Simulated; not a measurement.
# WO2 (2H monolayer): band gap by G0W0 on PBEsol, part 2 of 2

Wanted: the fundamental gap of WO2 (2H monolayer) with a many-body correction, and what it costs.

PBEsol, then G0W0 on it, plane waves, PAW. Known limits of the many-body steps: not at the basis limit; coarse mesh for a sheet; no spin-orbit coupling.

So far. Step 2 (The PBEsol band structure): The gap is indirect, with the least direct gap 0.53 eV higher. Step 3 (G0W0 on the 6×6×1 mesh): The gap on the mesh goes from 1.43 eV to 2.54 eV, a correction of +1.10 eV. Between the two edge states, bare exchange in place of the xc potential would open the gap by 6.03 eV, and correlation takes back 4.92 eV.

**3. G0W0 on the 6×6×1 mesh (continued)**

Level of this step: G0W0 on PBEsol, plane waves, PAW; PAW set soft_1.

Limits: finite bands, cutoff and mesh; coarse mesh for a sheet; no spin-orbit coupling. v1 is the top filled band, c1 the lowest empty one. Levels before and after the correction, in eV, zero at the valence-band top of each column:

|  | conduction bottom | valence top |
| --- | --- | --- |
| Kohn-Sham | 1.43 | 0.00 |
| G0W0 | 2.54 | 0.00 |

|  | level | occupation | energy (eV) |
| --- | --- | --- | --- |
| Kohn-Sham | Γ v2 | 2 | -3.632 |
| Kohn-Sham | Γ v1 | 2 | 0.000 |
| Kohn-Sham | Γ c1-c2 | 0 | 1.962 |
| Kohn-Sham | (0.333 0.333 0) v2 | 2 | -4.000 |
| Kohn-Sham | (0.333 0.333 0) v1 | 2 | -1.633 |
| Kohn-Sham | (0.333 0.333 0) c1 | 0 | 1.434 |
| Kohn-Sham | (0.333 0.333 0) c2 | 0 | 4.594 |
| G0W0 | Γ v2 | 2 | -3.946 |
| G0W0 | Γ v1 | 2 | 0.000 |
| G0W0 | Γ c1-c2 | 0 | 3.174 |
| G0W0 | (0.333 0.333 0) v2 | 2 | -4.272 |
| G0W0 | (0.333 0.333 0) v1 | 2 | -1.646 |
| G0W0 | (0.333 0.333 0) c1 | 0 | 2.537 |
| G0W0 | (0.333 0.333 0) c2 | 0 | 5.861 |

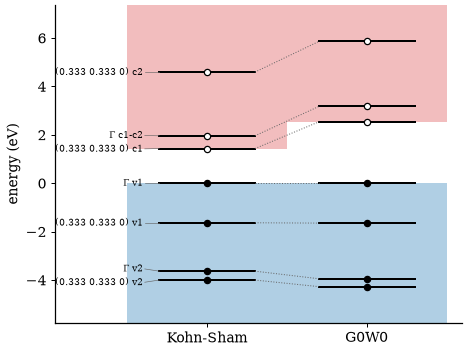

Levels before and after the correction. Shaded: valence and conduction bands. Filled marks are occupied levels, open marks empty ones.

The parts of the quasiparticle energy at the two band edges (eV; QP = start + Σx + Σc − Vxc):

| run | edge | start | Σx | Σc | Vxc | Z | QP |
| --- | --- | --- | --- | --- | --- | --- | --- |
| G0W0 | valence top | -6.32 | -21.96 | 1.34 | -20.43 | 0.74 | -6.51 |
| G0W0 | conduction bottom | -4.88 | -17.37 | -3.59 | -21.87 | 0.75 | -3.97 |

**4. Spin-orbit coupling**

The many-body steps leave out spin-orbit coupling, so its effect is taken from a two-component run, with twice the bands.

This step: DFT, PBEsol with spin-orbit coupling, plane waves, PAW; PAW set soft_1.

File input.yaml:

```yaml
crystal:
  lattice:
    - [2.8079840141, 0.0, 0.0]
    - [-1.4039920071, 2.4317854897, 0.0]
    - [0.0, 0.0, 28.1]
  atoms:
    - { symbol: W, position: [0.3333333333, 0.6666666667, 0.5] }
    - { symbol: O, position: [0.6666666667, 0.3333333333, 0.543690874] }
    - { symbol: O, position: [0.6666666667, 0.3333333333, 0.456309126] }
  periodic: [true, true, false]
kpoints:
  mp_grid: { grid: [9, 9, 1] }
  band_path:
    path:
      - [0, 0, 0]
      - [0.5, 0, 0]
      - [0.3333333333333, 0.3333333333333, 0]
      - [0, 0, 0]
    npoints: 10
hamiltonian:
  xc: pbesol
  pseudopotentials: { kind: paw_fr, paw: { folder: soft_1 }, xc_functional: pbe }
scf:
  occupations: { method: fixed }
  n_extra_bands: 10
magnetization:
  noncollinear: true
  spin_orbit: true
output:
  eigenvalues: true
```

The run is started by

```console
dft run input.yaml --threads 4 --pin off --max-ram 17510MiB --backend cpu --events-out ev --progress --plain --runs-dir out
```

Numbers of over 12 decimals in the logs are rounded to 6 here.

The log of the run:

```text
[...]
non-collinear run that drives no moment, with spin-orbit: no starting moment large enough to seed its density (crystal.atoms[].spin), no starting occupations that ask for one, no magnetisation constraint and no magnetic field, so the semilocal B_xc is pinned to zero
Crystal: 3 atoms, lattice volume = 191.878 Å³
Basis set: ecut = 420 eV, 3777 PW (Γ)
Bands: 36, of which v1, the nominal top of the filled ones, is band 26 counted from 1 (25 counted from 0)
Symmetry: 12 space group operations + 12 with time reversal
[...]
k-points: 12 of 81 (time reversal used)
Projection manifold: j_resolved (fully-relativistic pseudo-atomic orbitals)
[...]
SCF iter   1: F=—  HF=-11406.525923 eV  |F-HF|=—  |Δ(HF+E_count)|=         —  Δρ=6.73e-2  dr2=9.42e0  dr2_m=0.00e0 (ungated)  ethr=3.10e-3  |M|=0.00e0 ∫|m|=0.00e0 μB  |m|>n=0.0e0 m-floor=0.0e0 τ_xc=0.0e0  β_m=0.30  ⟨swp⟩=7.8  Hψ=2735  notcnv=0  defer=63
[...]
SCF iter   8: F=-11404.349996 eV  HF=-11404.349996 eV  |F-HF|=4.02e-8  |Δ(HF+E_count)|=   3.90e-7  Δρ=7.17e-6  dr2=6.82e-8  dr2_m=0.00e0 (ungated)  ethr=3.85e-10  |M|=0.00e0 ∫|m|=0.00e0 μB  |m|>n=0.0e0 m-floor=0.0e0 τ_xc=0.0e0  ⟨swp⟩=29.9  Hψ=5080  notcnv=0
SCF 1 converged in 8 iterations: F = -11404.349996 eV  dr2 = 6.82e-8
[...]
SCF converged after 8 iterations
Magnetization: |M| = 0.0000 μB,  M = (+0.0000, +0.0000, +0.0000) μB
Absolute magnetization: 0.0000 μB (∫|m|)
  site 0: m = (+0.0000, +0.0000, +0.0000) μB, |m| = 0.0000 μB  (R = 0.84 Å)
  site 1: m = (+0.0000, +0.0000, +0.0000) μB, |m| = 0.0000 μB  (R = 0.84 Å)
  site 2: m = (+0.0000, +0.0000, +0.0000) μB, |m| = 0.0000 μB  (R = 0.84 Å)
Free energy (F): -11404.349996 eV
[...]
Internal energy: -11404.349996 eV  (E = F + TS)
E sigma→0 (E₀):  -11404.349996 eV
Fermi energy:    -6.325505 eV
[...]
--- Band table (eV; the first three rows and the last of 12) ---
  k-point 0: bands = [... 22 lower, -9.9489, -9.9489, -6.3255, -6.3255, -4.5686, -4.5686, -4.1491, -4.1491, ... 6 higher]
  k-point 1: bands = [... 22 lower, -9.6971, -9.6971, -6.7528, -6.7528, -4.4419, -4.4419, -4.0141, -4.0141, ... 6 higher]
  k-point 2: bands = [... 22 lower, -9.6276, -9.6276, -7.7331, -7.7331, -4.1161, -4.1161, -3.6746, -3.6746, ... 6 higher]
  k-point 11: bands = [... 22 lower, -10.3400, -10.2924, -8.1359, -7.7447, -4.9065, -4.8878, -2.0104, -1.8121, ... 6 higher]
```

The job ended after 30 s (4 threads of Arm Neoverse N1, shared host; peak memory 0.84 GiB; 1.9 min of CPU time).

This step gave:

```
filled bands                    : 26
gap                             : 1.419 eV
valence top at                  : Γ
conduction bottom at            : K
least direct gap                : 1.757 eV
cell height                     : 28.1 Å
thickness between outer atoms   : 2.455 Å
ionisation potential (top face) : 6.325 eV
electron affinity (top face)    : 4.906 eV
```

The gap stands −0.02 eV against PBEsol.

With spin-orbit coupling the PBEsol gap goes from 1.434 eV to 1.419 eV, a change of −0.015 eV, read at the same corners and edge points and on the mesh. Added to the G0W0 gap, 2.537 eV, it gives 2.522 eV.

**5. Outcome**

```yaml
pbesol_gap: 1.43 eV, indirect
g0w0_gap_on_the_mesh: 2.54 eV, from k = Γ to k = (0.333, 0.333, 0.000)
with_the_spin_orbit_change: 2.52 eV
gw_settings: 6×6×1 mesh, 372 empty bands, screening to 90 eV, PAW set soft_1 files
known_limits: not at the basis limit; coarse mesh for a sheet
```

In words: The correction moves the gap on the mesh from 1.43 eV to 2.54 eV (+1.10 eV): the valence edge shifts by −0.19 eV and the conduction edge by +0.91 eV on the run's own scale; in a sheet such absolute shifts are far from their band limit. Z is 0.74 and 0.75 at the edges, as usual for well-defined quasiparticles. The GW step took 3.5 min, about 38 times the 5.5 s of the PBEsol step. Bands and cutoff are finite, so the gap is not at the basis limit. The miss can reach some tenths of an eV and take either sign; the mesh is an error of its own. The mesh in the plane is coarse for a sheet; gap and any exciton binding can still move on denser ones.

[Paths, hosts, dates, memory and timing lines, banners, echoed tables and standing remarks are left out of the program output.]

[Logs are printed without paths, hosts, clocks, repeated set-up lines and the standing remarks that a program may print on its own settings, such as how far it seeks lower states.]

[Runs of the session that timed out or met a known fault of the program may be left out.]

[Cells called generated may have been cut or substituted from an entry of the Crystallography Open Database or the Materials Project.]

[Hosts, paths, dates, database ids (printed as entryN), source tags and the programs' standing remarks are cut or masked in the printed files.]
